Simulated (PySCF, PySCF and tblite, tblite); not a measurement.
# C5H4OS: a path driven as rotation about a bond, and NMR exchange, part 2 of 2

PySCF and tblite. Atoms count from 0.

## 10. Shieldings, start: PBE0/6-31++G**

Job settings and geometry (Å):

```
{"job": {"kind": "nmr", "xc": "PBE0", "basis": "6-31++G**", "pop": false}, "charge": 0, "multiplicity": 1}
O      2.744026     0.550865    -0.105503
C      1.845330    -0.217861     0.128537
C      0.424642     0.070028    -0.012974
C     -0.617408    -0.859384     0.269577
C     -1.847478    -0.339669     0.055784
S     -1.774592     1.294338    -0.494846
C     -0.072574     1.277190    -0.436961
H      2.050441    -1.247058     0.484889
H     -0.438802    -1.861974     0.614144
H     -2.803050    -0.807606     0.184415
H      0.494890     2.143801    -0.713026
```

Output:

```text
coarse grid: 10624 points
cycle   1  E = -665.8317159678  dE =  1.436e+00  |g| = 7.293e-01  |ddm| = 6.748e+00
cycle   2  E = -665.4178463185  dE =  4.139e-01  |g| = 1.578e+00  |ddm| = 7.905e+00
cycle   3  E = -665.9464599577  dE = -5.286e-01  |g| = 1.275e-01  |ddm| = 6.813e+00
cycle   4  E = -665.9482598464  dE = -1.800e-03  |g| = 9.777e-02  |ddm| = 7.596e-01
cycle   5  E = -665.9507939782  dE = -2.534e-03  |g| = 1.903e-02  |ddm| = 3.837e-01
cycle   6  E = -665.9508924135  dE = -9.844e-05  |g| = 6.734e-03  |ddm| = 1.066e-01
cycle   7  E = -665.9509034076  dE = -1.099e-05  |g| = 1.832e-03  |ddm| = 2.692e-02
cycle   8  E = -665.9509041770  dE = -7.694e-07  |g| = 6.665e-04  |ddm| = 8.193e-03
final grid: 100488 points
cycle   9  E = -665.8790840775  dE = -2.957e-06  |g| = 1.219e-02  |ddm| = 1.645e-01
cycle  10  E = -665.8789919097  dE =  9.217e-05  |g| = 2.369e-02  |ddm| = 7.730e-02
cycle  11  E = -665.8791182502  dE = -1.263e-04  |g| = 2.476e-03  |ddm| = 5.440e-02
cycle  12  E = -665.8791196143  dE = -1.364e-06  |g| = 2.790e-04  |ddm| = 5.159e-03
cycle  13  E = -665.8791196362  dE = -2.189e-08  |g| = 7.217e-05  |ddm| = 1.909e-03
cycle  14  E = -665.8791196373  dE = -1.056e-09  |g| = 3.457e-05  |ddm| = 2.775e-04
cycle  15  E = -665.8791196375  dE = -2.481e-10  |g| = 1.280e-05  |ddm| = 1.128e-04
converged SCF energy = -665.8791196375

GIAO shielding tensors (ppm)
atom      isotropic    diamagn.    paramagn.     s11        s22        s33       span
  0 O     -238.561     387.516    -626.078   -784.507   -317.672    386.494   1171.001
  1 C       21.439     247.567    -226.128    -56.754     13.037    108.033    164.787
  2 C       60.118     250.584    -190.466     -6.321     47.426    139.251    145.571
  3 C       74.719     269.044    -194.325     -0.321     57.372    167.107    167.428
  4 C       72.287     273.880    -201.593     -6.982     67.384    156.459    163.441
  5 S      323.894    1054.561    -730.667    191.745    346.140    433.797    242.053
  6 C       64.798     266.038    -201.240    -20.347     47.501    167.239    187.586
  7 H       21.439      27.018      -5.580     18.173     22.338     23.804      5.631
  8 H       24.097      31.639      -7.542     21.774     23.686     26.831      5.057
  9 H       24.482      30.957      -6.474     21.531     24.637     27.278      5.747
 10 H       23.298      27.871      -4.574     20.197     22.766     26.931      6.734
```

It took 13 s on 1 thread of Intel Xeon 6975P-C, shared host; peak memory 0.74 GiB.

In short: HOMO -7.41 eV, LUMO -1.85 eV; dipole 3.37 D.

## 11. Single-point energy, saddle of leg 1: PBE0/6-31++G**

Job settings and geometry (Å):

```
{"job": {"kind": "sp", "xc": "PBE0", "basis": "6-31++G**", "pop": false}, "charge": 0, "multiplicity": 1}
O      2.523549     0.077647     1.089144
C      1.859111    -0.220523     0.139311
C      0.417107     0.079654    -0.031329
C     -0.612991    -0.781670     0.433521
C     -1.851037    -0.303933     0.153806
S     -1.796587     1.197565    -0.675903
C     -0.078570     1.185713    -0.648749
H      2.295299    -0.782943    -0.714736
H     -0.423849    -1.704111     0.951745
H     -2.798672    -0.745762     0.388419
H      0.466640     1.998362    -1.085228
```

Output:

```text
coarse grid: 10624 points
cycle   1  E = -665.8225050558  dE =  1.436e+00  |g| = 7.209e-01  |ddm| = 6.825e+00
cycle   2  E = -665.4565432533  dE =  3.660e-01  |g| = 1.530e+00  |ddm| = 4.259e+00
cycle   3  E = -665.9323556252  dE = -4.758e-01  |g| = 1.233e-01  |ddm| = 3.080e+00
cycle   4  E = -665.9344015803  dE = -2.046e-03  |g| = 8.767e-02  |ddm| = 7.679e-01
cycle   5  E = -665.9363774291  dE = -1.976e-03  |g| = 1.951e-02  |ddm| = 4.077e-01
cycle   6  E = -665.9364824866  dE = -1.051e-04  |g| = 6.183e-03  |ddm| = 8.559e-02
cycle   7  E = -665.9364912749  dE = -8.788e-06  |g| = 1.679e-03  |ddm| = 2.151e-02
final grid: 100488 points
cycle   8  E = -665.8649426913  dE =  4.040e-06  |g| = 1.401e-02  |ddm| = 1.534e-01
cycle   9  E = -665.8648267404  dE =  1.160e-04  |g| = 2.676e-02  |ddm| = 1.027e-01
cycle  10  E = -665.8649875181  dE = -1.608e-04  |g| = 3.043e-03  |ddm| = 7.591e-02
cycle  11  E = -665.8649895971  dE = -2.079e-06  |g| = 2.543e-04  |ddm| = 6.397e-03
cycle  12  E = -665.8649896136  dE = -1.654e-08  |g| = 8.892e-05  |ddm| = 1.957e-03
cycle  13  E = -665.8649896152  dE = -1.539e-09  |g| = 4.646e-05  |ddm| = 3.515e-04
cycle  14  E = -665.8649896157  dE = -5.425e-10  |g| = 1.365e-05  |ddm| = 1.558e-04
converged SCF energy = -665.8649896157
```

Run time: 6.9 s. Hardware: 1 thread of Intel Xeon 6975P-C, shared host; peak memory 0.59 GiB.

This run: HOMO -7.29 eV, LUMO -1.27 eV; dipole 2.58 D.

## 12. Shieldings, end: PBE0/6-31++G**

Job settings and geometry (Å):

```
{"job": {"kind": "nmr", "xc": "PBE0", "basis": "6-31++G**", "pop": false}, "charge": 0, "multiplicity": 1}
O      2.317039    -1.048566     0.849532
C      1.848551    -0.194264     0.140386
C      0.426114     0.052771    -0.051834
C     -0.609005    -0.693172     0.584408
C     -1.843265    -0.266471     0.238257
S     -1.785712     1.054982    -0.871356
C     -0.080458     1.031550    -0.868443
H      2.498221     0.492030    -0.439551
H     -0.404406    -1.502007     1.261285
H     -2.795729    -0.638226     0.559223
H      0.465780     1.735647    -1.465214
```

Output:

```text
coarse grid: 10624 points
cycle   1  E = -665.8298337502  dE =  1.437e+00  |g| = 7.357e-01  |ddm| = 8.260e+00
cycle   2  E = -665.3481464273  dE =  4.817e-01  |g| = 1.659e+00  |ddm| = 1.167e+01
cycle   3  E = -665.9479323753  dE = -5.998e-01  |g| = 1.228e-01  |ddm| = 1.049e+01
cycle   4  E = -665.9494571024  dE = -1.525e-03  |g| = 1.001e-01  |ddm| = 7.152e-01
cycle   5  E = -665.9520361992  dE = -2.579e-03  |g| = 2.109e-02  |ddm| = 4.110e-01
cycle   6  E = -665.9521509642  dE = -1.148e-04  |g| = 8.173e-03  |ddm| = 1.071e-01
cycle   7  E = -665.9521678067  dE = -1.684e-05  |g| = 1.905e-03  |ddm| = 2.906e-02
cycle   8  E = -665.9521686313  dE = -8.246e-07  |g| = 6.236e-04  |ddm| = 9.655e-03
final grid: 100488 points
cycle   9  E = -665.8803937165  dE = -5.582e-06  |g| = 1.195e-02  |ddm| = 1.687e-01
cycle  10  E = -665.8803085199  dE =  8.520e-05  |g| = 2.291e-02  |ddm| = 8.174e-02
cycle  11  E = -665.8804266261  dE = -1.181e-04  |g| = 2.468e-03  |ddm| = 5.495e-02
cycle  12  E = -665.8804280025  dE = -1.376e-06  |g| = 3.410e-04  |ddm| = 6.981e-03
cycle  13  E = -665.8804280318  dE = -2.928e-08  |g| = 1.502e-04  |ddm| = 1.994e-03
cycle  14  E = -665.8804280375  dE = -5.660e-09  |g| = 4.548e-05  |ddm| = 3.935e-04
cycle  15  E = -665.8804280380  dE = -5.068e-10  |g| = 1.238e-05  |ddm| = 1.680e-04
converged SCF energy = -665.8804280380

GIAO shielding tensors (ppm)
atom      isotropic    diamagn.    paramagn.     s11        s22        s33       span
  0 O     -236.910     386.600    -623.511   -781.895   -311.360    382.524   1164.419
  1 C       21.541     248.461    -226.921    -57.370     14.285    107.706    165.076
  2 C       57.999     254.023    -196.023      4.337     30.853    138.808    134.471
  3 C       77.296     261.427    -184.131     -3.289     62.189    172.989    176.278
  4 C       71.998     273.757    -201.759     -7.002     67.725    155.272    162.274
  5 S      329.989    1056.653    -726.664    216.440    347.149    426.377    209.937
  6 C       60.369     277.281    -216.912    -21.363     39.284    163.185    184.548
  7 H       21.492      27.821      -6.329     18.245     22.033     24.196      5.951
  8 H       23.703      29.252      -5.549     20.061     23.635     27.412      7.351
  9 H       24.514      30.442      -5.928     21.418     24.793     27.331      5.913
 10 H       23.911      30.047      -6.137     22.010     23.231     26.490      4.479
```

Run time: 14 s. Hardware: 1 thread of Intel Xeon 6975P-C, shared host; peak memory 0.74 GiB.

Key values: HOMO -7.52 eV, LUMO -1.71 eV; dipole 3.16 D.

## 13. Second level: PBE0/6-31++G** + D3(BJ)

Job settings and geometry (Å):

```
{"job": {"smiles": "O=Cc1ccsc1", "charge": 0, "mult": 1, "motion": "rotation", "what": "aryl carbonyl or vinyl", "atoms": [2, 1], "drives": [{"terms": [["t", [3, 2, 1, 0], 0.25], ["t", [3, 2, 1, 7], 0.25], ["t", [6, 2, 1, 0], 0.25], ["t", [6, 2, 1, 7], 0.25]], "by": 180, "n": 12}], "study": "path", "level": {"kind": "nmr", "xc": "PBE0", "basis": "6-31++G**", "wide": true}, "fields": [250, 270, 800], "first": 5, "seed": 496, "kind": "pathvar"}, "charge": 0, "multiplicity": 1}
O      2.744026     0.550865    -0.105503
C      1.845330    -0.217861     0.128537
C      0.424642     0.070028    -0.012974
C     -0.617408    -0.859384     0.269577
C     -1.847478    -0.339669     0.055784
S     -1.774592     1.294338    -0.494846
C     -0.072574     1.277190    -0.436961
H      2.050441    -1.247058     0.484889
H     -0.438802    -1.861974     0.614144
H     -2.803050    -0.807606     0.184415
H      0.494890     2.143801    -0.713026
```

Output:

```text
stationary points (kcal/mol above the start)
  n  kind          group   xTB      DFT    lowest mode
  0  minimum      Cs       0.00     0.00     115.7
  1  saddle       C1       6.60     8.90    -154.9
  2  minimum      Cs       0.31    -0.82     105.9

GFN2-xTB energies: T/K, barrier G, reaction G (kcal/mol), k forward, k back (1/s)
 150.00     6.26     0.30   4.69e+03   1.27e+04
 200.00     6.33     0.30   1.01e+06   2.17e+06
 250.00     6.41     0.31   2.58e+07   4.83e+07
 298.15     6.51     0.32   2.12e+08   3.63e+08
 350.00     6.62     0.33   1.08e+09   1.73e+09
 400.00     6.73     0.34   3.49e+09   5.33e+09
 500.00     7.00     0.36   1.82e+10   2.61e+10

PBE0/pcSseg-1 + D3(BJ) energies: T/K, barrier G, reaction G (kcal/mol), k forward, k back (1/s)
 150.00     8.91    -0.85      0.654     0.0384
 200.00     8.98    -0.84   1.29e+03        157
 250.00     9.06    -0.83   1.25e+05   2.36e+04
 298.15     9.15    -0.82   2.43e+06   6.07e+05
 350.00     9.26    -0.81    2.4e+07   7.45e+06
 400.00     9.38    -0.80   1.25e+08   4.54e+07
 500.00     9.64    -0.79   1.27e+09   5.76e+08

PBE0/6-31++G** + D3(BJ) energies: T/K, barrier G, reaction G (kcal/mol), k forward, k back (1/s)
 150.00     8.56    -0.83       2.14      0.131
 200.00     8.62    -0.82   3.14e+03        395
 250.00     8.71    -0.82   2.55e+05   4.93e+04
 298.15     8.80    -0.81   4.41e+06   1.13e+06
 350.00     8.91    -0.80   3.99e+07   1.26e+07
 400.00     9.03    -0.79   1.95e+08    7.2e+07
 500.00     9.29    -0.77   1.81e+09   8.32e+08
```

Run time: 75 s. Hardware: 1 thread of Intel Xeon 6975P-C, shared host; peak memory 0.74 GiB. This counts the runs that the step sums up.

Barriers by level (kcal/mol; entropies in cal/(mol K)). Zero-point and thermal terms come from xTB in every row. ΔG‡ leaves symmetry out; the rate counts equivalent paths (a factor of 2); effective ΔG‡, where given, is the barrier that would give that rate by Eyring's equation alone:

```
                  level   ΔE‡  with zero-point   ΔH‡   ΔS‡  ΔG‡ (298 K)  ΔE of reaction  k at 298 K (1/s)  effective ΔG‡
               GFN2-xTB  6.60             6.17  5.83  -2.3         6.51            0.31           2.1e+08           6.09
 PBE0/pcSseg-1 + D3(BJ)  9.25             8.82  8.48  -2.3         9.15           -0.83           2.4e+06           8.74
PBE0/6-31++G** + D3(BJ)  8.90             8.47  8.13  -2.3         8.80           -0.82           4.4e+06           8.39
```

## 14. Nudged elastic band, band settings drawn wide

Job settings and geometry (Å):

```
{"job": {"images": 5, "spring": 3.0, "start": "idpp", "climb": true, "fmax": 0.03, "method": "GFN2-xTB", "steps": 200, "xc": "GFN2-xTB", "basis": "xTB", "kind": "neb"}, "charge": 0, "multiplicity": 1}
O      2.744026     0.550865    -0.105503
C      1.845330    -0.217861     0.128537
C      0.424642     0.070028    -0.012974
C     -0.617408    -0.859384     0.269577
C     -1.847478    -0.339669     0.055784
S     -1.774592     1.294338    -0.494846
C     -0.072574     1.277190    -0.436961
H      2.050441    -1.247058     0.484889
H     -0.438802    -1.861974     0.614144
H     -2.803050    -0.807606     0.184415
H      0.494890     2.143801    -0.713026
```

Output:

```text
image   E - E0 / eV
  0       0.0000
  1       0.8951
  2       4.3835
  3       2.6265
  4       0.0133
```

The run did not converge, so its numbers are no properties of the molecule.

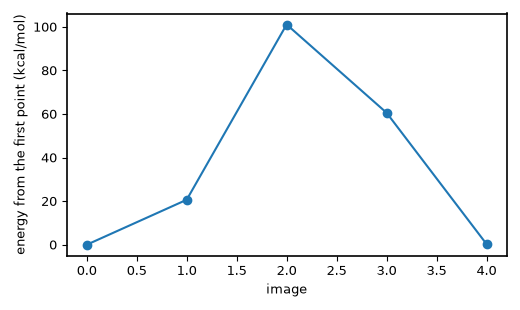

Energy along the band.

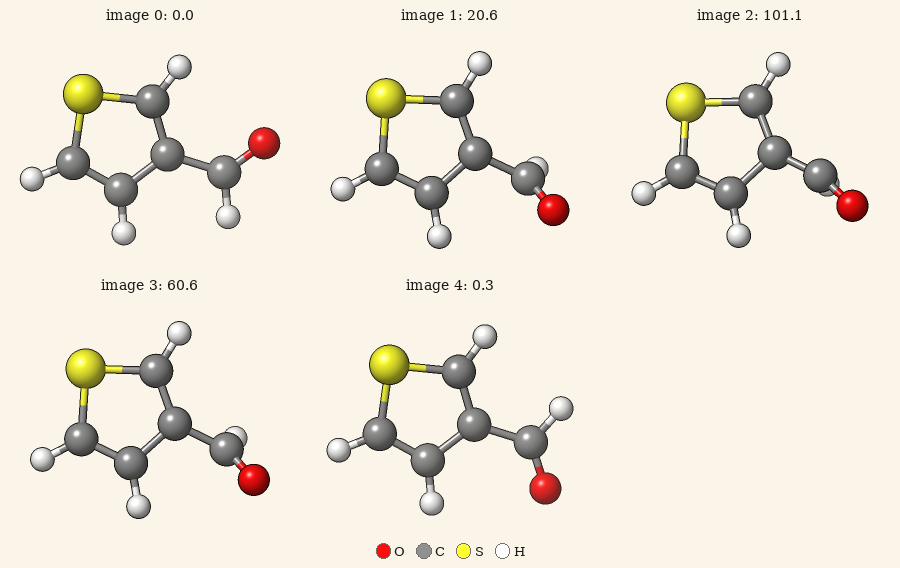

Images along the band, with energies in kcal/mol.

## 15. Results

The summary covers parts 1 to 2.

```
                               quantity                             value
       barrier (PBE0/pcSseg-1 + D3(BJ))  ΔE‡ 9.2, ΔG‡(298 K) 9.2 kcal/mol
                     barrier (GFN2-xTB)                  ΔE‡ 6.6 kcal/mol
                          rate at 298 K                       2.4e+06 s⁻¹
                        end of the path      -0.8 kcal/mol from the start
stages that failed or stayed incomplete                                 1
```

In words: The barrier is 9.2 kcal/mol at the DFT level (xTB: 6.6); with thermal terms and the count of paths the DFT value gives a rate of 2.4e+06 s⁻¹ at 298 K. An error of 1.4 kcal/mol changes that rate tenfold. PBE0/6-31++G** + D3(BJ) moves the barrier from 9.2 to 8.9 kcal/mol.
